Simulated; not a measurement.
# Transmission over the surface Brillouin zone: Σ3(111) grain boundary in fcc Ag, shift (0.33, 0)

Electrons pass Σ3(111) grain boundary in fcc Ag, shift (0.33, 0) along the stacking direction (PBE). Each point is one wave vector in the plane, which is kept on the way through; one spin is counted, at the Fermi level. The mesh has 24 × 24 points.

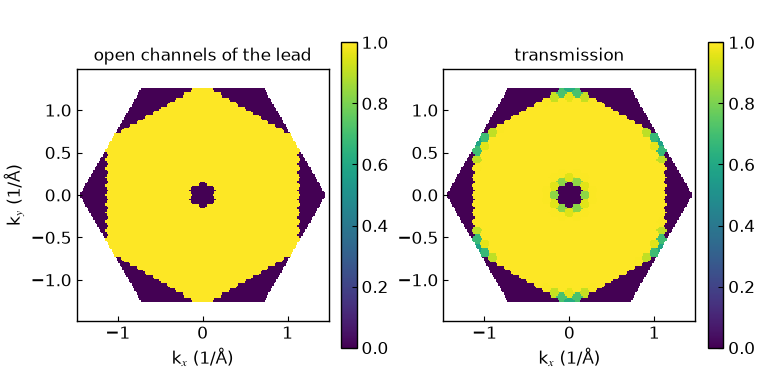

Averaged over the zone the lead offers 0.80 channels a cell and 0.78 passes, 98 %. Over 20 % of the zone the lead has no channel at this energy, so nothing can pass there.

Values given without a source come from calculations.

Run time: 5.7 min on 4 threads of Arm Neoverse V1, shared host (SCF and transmission, PBE, Ag, 19 atoms, k-mesh 10×10×1, cutoff 420 eV).
